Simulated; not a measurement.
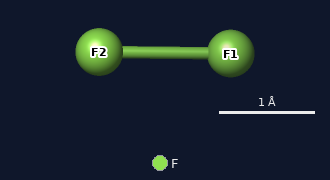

**Figure 1.** The structure as given in the input (ball-and-stick view of the molecule without its box, seen on its broad side; atoms are numbered from 1 in the order of the input).

# F: single-point calculation

- system: F (molecule in a box, 2 atoms in the cell)
- method: DFT, r2SCAN50, plane waves (500 eV) with PAW, scalar-relativistic, no spin polarisation

The geometry comes from this level: r2SCAN. Figures and captions count atoms from 1; the log counts them from 0 in places.

The input:
```yaml
crystal:
  lattice:
    - [12.0, 0.0, 0.0]
    - [0.0, 12.3, 0.0]
    - [0.0, 0.0, 12.6]
  atoms:
    - { symbol: F, position: [0.5, 0.5, 0.4446127623] }
    - { symbol: F, position: [0.5, 0.5, 0.5553872377] }
hamiltonian:
  xc: r2scan50
  pseudopotentials:
    kind: paw
    paw:
      F: "pseudopotentials/F.paw"
basis:
  ecutwfc: 500
  fft_grid_basis: typed
kpoints:
  mp_grid: { grid: [1, 1, 1], shift: [0, 0, 0] }
magnetization:
  spin_polarized: false
scf:
  occupations: { method: fermi_dirac, width: 0.01 }
```

Run on 4 threads of an x86-64 CPU, shared host.

The program's output:
```
Engine: dft, x86_64-unknown-linux-gnu
Pseudopotentials: kind: paw
Pseudopotential: F, paw, valence charge 7, recommended cutoff 500 eV (meta_gga), [file]
Functional definition: r2SCAN50
  parameter a = 0.5
  parameter k0 = 0.174
  parameter k1 = 0.065
  parameter a1 = 4.9479
  exchange = (1 - a)*r2scan_x(k0 = k0, k1 = k1, a1 = a1) + a*exact_x
  correlation = r2scan_c
Crystal: 2 atoms, lattice volume = 1859.760 Å³
Basis set: ecut = 500 eV, 47207 PW (Γ), exchange–correlation on 360×360×384 points (64 copies of the dense FFT grid, shifted against one another)
Bands: 11, of which v1, the nominal top of the filled ones, is band 7 counted from 1 (6 counted from 0)
Symmetry: 8 space group operations
Space group: Pmmm (ITA 47), of the structure as read, at distance tolerance 1.2e-4 Å
k-points: 1
Non-local potential: F, projectors of the file, l = 0: 2, l = 1: 2, l = 2: 1
PAW form: soft (Blöchl's): semilocal exchange-correlation on the pseudo side does not see the compensation charge
PAW frozen core: F, regenerated for the run's functional, and the local potential with it (the file was generated under x = pbe(κ = 0.804, μ = 0.2195149727645171), c = pbe(β = 0.06672455060314922))
PAW one-centre angular grid: F, 302 points (default); XC on 160 Gauss nodes
Initial density: superposition of atomic densities (neutral atoms: chi_scale 0, normalization atom), corrected by the library's trained network
Initial wavefunctions: pseudopotential atomic-orbital guess
Functional: x = r2scan, c = r2scan; τ floored in thin density (d = 2e-4 eV/Å³), warm-up for x = 0.5 r2scan + 0.5 exact, c = r2scan; τ floored in thin density (d = 2e-4 eV/Å³)
SCF iter   1: F=—  HF=-1613.704076 eV  |F-HF|=—  |Δ(HF+E_count)|=         —  Δρ=9.32e-4  dr2=1.11e-2  dr2_τ=1.20e-1  ethr=1.77e-3  ⟨swp⟩=17.0  Hψ=82  notcnv=0
preconditioner: auto → none  [insulator: Δε(μ)=4.744 eV  Ē_g=11.809 eV  σ=0.010 eV  W_gap=1.00  n_scr=56 (ndim 8)  ℏωp=2.7 eV  f_vac=0.961  D(μ)=0.00/eV (n_scr^D=0)]
iter 2 solved again at ethr=6.96e-6 eV; its pass at ethr=7.92e-5 eV (dr2=9.74e-4 eV) is discarded
SCF iter   2: F=—  HF=-1613.711676 eV  |F-HF|=—  |Δ(HF+E_count)|=   7.60e-3  Δρ=4.59e-4  dr2=9.68e-4  dr2_τ=3.36e-4  ethr=6.96e-6  ⟨swp⟩=3.0  Hψ=64  notcnv=0  defer=3
SCF iter   3: F=-1613.713960 eV  HF=-1613.713093 eV  |F-HF|=8.67e-4  |Δ(HF+E_count)|=   1.42e-3  Δρ=1.82e-4  dr2=1.79e-4  dr2_τ=5.72e-5  ethr=6.91e-6  ⟨swp⟩=3.0  Hψ=25  notcnv=0  defer=3
SCF 1 stopped early in 3 iterations: F = -1613.713960 eV  dr2 = 1.79e-4
  greatest PAW one-centre occupation: 0.941 electrons in one spin orbital (limit 2), on the F atom at site 1 (counted from 0), in its partial waves of l = 0
Initial density: handed on by an earlier stage of this run
Initial wavefunctions: those handed on with the density
Functional: x = 0.5 r2scan + 0.5 exact, c = r2scan; τ floored in thin density (d = 2e-4 eV/Å³)
Exchange kernel: α = 0.5000, full range, Wigner–Seitz truncation, v(0) = 5181.9879 eV·Å³, q-mesh 1×1×1, nearest image of the exchange supercell L = 12.00 Å, pair-density grid 72×72×72, without the augmentation charges, whose exchange is taken in its separable form (sized by the pseudopotential files, 90×90×90 at the most)
Frozen-core exchange: fock
SCF iter   1: F=—  HF=-1611.641371 eV  |F-HF|=—  |Δ(HF+E_count)|=         —  Δρ=1.72e-3  dr2=1.24e-2  dr2_τ=2.32e-3  ethr=1.28e-5  ⟨swp⟩=20.0  Hψ=77  notcnv=1
preconditioner: auto → none  [insulator: Δε(μ)=12.434 eV  Ē_g=16.875 eV  σ=0.010 eV  W_gap=1.00  n_scr=56 (ndim 8)  ℏωp=2.7 eV  f_vac=0.963  D(μ)=0.00/eV (n_scr^D=0)]
SCF iter   2: F=—  HF=-1611.636297 eV  |F-HF|=—  |Δ(HF+E_count)|=   5.07e-3  Δρ=7.28e-4  dr2=3.37e-3  dr2_τ=6.71e-4  ethr=1.28e-5  ⟨swp⟩=13.0  Hψ=41  notcnv=0
SCF iter   3: F=—  HF=-1611.635156 eV  |F-HF|=—  |Δ(HF+E_count)|=   1.14e-3  Δρ=6.11e-5  dr2=1.89e-3  dr2_τ=6.69e-6  ethr=1.28e-5  ⟨swp⟩=4.0  Hψ=26  notcnv=0
SCF iter   4: F=—  HF=-1611.652390 eV  |F-HF|=—  |Δ(HF+E_count)|=   1.72e-2  Δρ=2.81e-4  dr2=3.63e-4  dr2_τ=3.64e-5  ethr=1.18e-7  ⟨swp⟩=5.0  Hψ=45  notcnv=0
SCF iter   5: F=—  HF=-1611.652230 eV  |F-HF|=—  |Δ(HF+E_count)|=   1.60e-4  Δρ=2.16e-5  dr2=1.03e-4  dr2_τ=1.33e-6  ethr=1.18e-7  ⟨swp⟩=5.0  Hψ=39  notcnv=0
SCF iter   6: F=—  HF=-1611.652823 eV  |F-HF|=—  |Δ(HF+E_count)|=   5.93e-4  Δρ=7.27e-5  dr2=2.86e-5  dr2_τ=2.07e-6  ethr=2.45e-8  ⟨swp⟩=4.0  Hψ=37  notcnv=0
SCF iter   7: F=-1611.652813 eV  HF=-1611.652813 eV  |F-HF|=1.14e-8  |Δ(HF+E_count)|=   9.54e-6  Δρ=3.62e-6  dr2=4.63e-6  dr2_τ=2.53e-8  ethr=2.45e-8  ⟨swp⟩=4.0  Hψ=35  notcnv=0
SCF 2 stopped early in 7 iterations: F = -1611.652813 eV  dr2 = 4.63e-6
  greatest PAW one-centre occupation: 0.944 electrons in one spin orbital (limit 2), on the F atom at site 1 (counted from 0), in its partial waves of l = 0
hybrid outer 1: dexx = +2.135e-2 eV, tail = 1.01e-4 eV
Exchange kernel: α = 0.5000, full range, Wigner–Seitz truncation, v(0) = 5181.9879 eV·Å³, q-mesh 1×1×1, nearest image of the exchange supercell L = 12.00 Å, pair-density grid 72×72×72, without the augmentation charges, whose exchange is taken in its separable form (sized by the pseudopotential files, 90×90×90 at the most)
Frozen-core exchange: fock
SCF iter   1: F=—  HF=-1611.653258 eV  |F-HF|=—  |Δ(HF+E_count)|=         —  Δρ=2.94e-5  dr2=4.37e-6  dr2_τ=1.02e-6  ethr=3.59e-6  ⟨swp⟩=3.0  Hψ=24  notcnv=0
preconditioner: auto → none  [insulator: Δε(μ)=12.505 eV  Ē_g=16.808 eV  σ=0.010 eV  W_gap=1.00  n_scr=56 (ndim 8)  ℏωp=2.7 eV  f_vac=0.964  D(μ)=0.00/eV (n_scr^D=0)]
SCF iter   2: F=—  HF=-1611.653261 eV  |F-HF|=—  |Δ(HF+E_count)|=   3.33e-6  Δρ=1.62e-5  dr2=2.70e-6  dr2_τ=3.25e-7  ethr=2.61e-8  ⟨swp⟩=4.0  Hψ=29  notcnv=0
iter 3 solved again at ethr=1.03e-9 eV; its pass at ethr=1.42e-8 eV (dr2=1.44e-7 eV) is discarded
SCF iter   3: F=—  HF=-1611.653261 eV  |F-HF|=—  |Δ(HF+E_count)|=   8.52e-7  Δρ=4.28e-6  dr2=6.19e-7  dr2_τ=3.52e-8  ethr=1.03e-9  ⟨swp⟩=3.0  Hψ=49  notcnv=0
eigensolver tolerance schedule: the retry pair's looser diagonalisation over-reported the residual by 0.16 of it (diagonalisation noise at 0.17 of the residual, at the tolerance the schedule requests for it); recorded, not acted on — ethr = c·dr2/N_el stays at c = 1.0e-1
SCF iter   4: F=—  HF=-1611.653263 eV  |F-HF|=—  |Δ(HF+E_count)|=   2.33e-6  Δρ=5.38e-6  dr2=2.24e-7  dr2_τ=1.51e-8  ethr=8.89e-10  ⟨swp⟩=4.0  Hψ=31  notcnv=0
SCF iter   5: F=-1611.653263 eV  HF=-1611.653263 eV  |F-HF|=4.02e-9  |Δ(HF+E_count)|=   9.06e-8  Δρ=8.18e-7  dr2=3.53e-8  dr2_τ=4.83e-10  ethr=8.89e-10  ⟨swp⟩=5.0  Hψ=31  notcnv=0  defer=1
SCF 3 converged in 5 iterations: F = -1611.653263 eV  dr2 = 3.53e-8
```

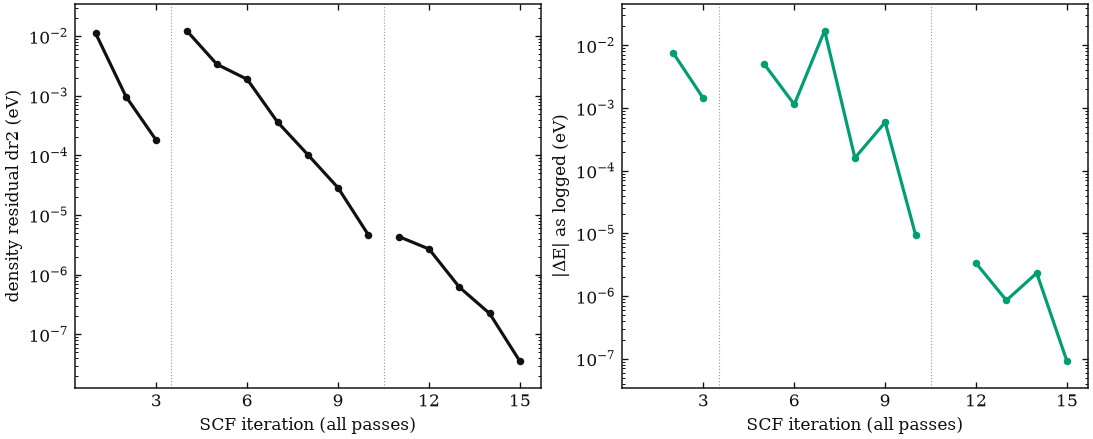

**Figure 2.** Convergence of the self-consistent field: density residual dr2 and size of the energy change against the SCF iteration. The run starts with a semilocal functional; after that each stretch between dotted lines is one SCF of the hybrid functional between two exact rebuilds of the exchange operator by the outer loop. Early passes are stopped at a loose threshold. The passes take 3, 7 and 5 iterations.

```
hybrid outer 2: dexx = +3.649e-6 eV, tail = 1.88e-7 eV, Δε = 1.46e-3 eV (about 7.23e-5 eV left of the loop's levels)
hybrid SCF converged: 2 outer / 12 inner (+3 warm-up), last move |dexx| = 3.65e-6 eV, tail = 1.88e-7 eV
Stability not checked: this state was not tested for a lower state beside it, because the functional holds exact exchange (a hybrid, or Hartree-Fock), whose exchange loop this test does not read (fock_operator; see scf.lower_state_search)
Free energy (F): -1611.653264 eV
Frozen-core exchange: fock
Harris-Foulkes:  -1611.653264 eV  (|F-HF|=4.02e-9)
Internal energy: -1611.653264 eV  (E = F + TS)
E sigma→0 (E₀):  -1611.653264 eV
Fermi energy:    -8.033013 eV
--- Per-component energies (eV) ---
  E_band       = -321.942527
  E_kinetic    = 410.445007
  E_local      = -3119.516092  (includes V_loc(G=0)·N_el)
  E_nonlocal   = 141.697691
  E_hartree    = 1330.505824
  E_xc         = -83.319736
  E_vxc        = -116.686581  (∫ρ·V_xc dr)
  E_exx        = -115.205399  (= α·E_x^exact, valence–valence)
  E_paw        = -357.660993  (= ΣΔE_a)
  E_vpaw       = -74.406939  (= ΣTr[D̂ρ^β])
  E_aug_tail   = 0.001969  (compensation charges beyond the density's cutoff)
  E_vtau       = 5.918399  (kinetic-family band-sum trace: ∫τ·v_τ [+ j·A + Jᵃ·Aᵃ] dr)
  E_ewald      = 181.538295
  E_core_change = -0.139830  (= ΣΔE_core)
  E_smearing   = -0.000000  (= −TS)
  E_closure    = -0.000000  (closes the sum)
  Σ components = -1611.653264   (vs F -1611.653264, Δ=0.00e0)
--- Band table (eV) ---
  k-point 0: bands = ["-42.2883", "-35.1104", "-18.6461", "-18.1742", "-18.1742", "-14.2892", "-14.2892", "-1.7836"]
  guard bands above this table: 3 of the run's 11 bands. The solve was not asked for them (output.publish_guard_bands: true or output.eigenvalues: true publishes all)
```

Key numbers:

| quantity | value |
| --- | --- |
| outcome | converged |
| electrons treated | 14 |
| free energy | −1611.6533 eV |
| Fermi energy | −8.033 eV |
| gap on the k-point mesh | 12.51 eV |
| wall time | 34 s (CPU time 1.7 min) |
| peak memory | 3.5 GiB |
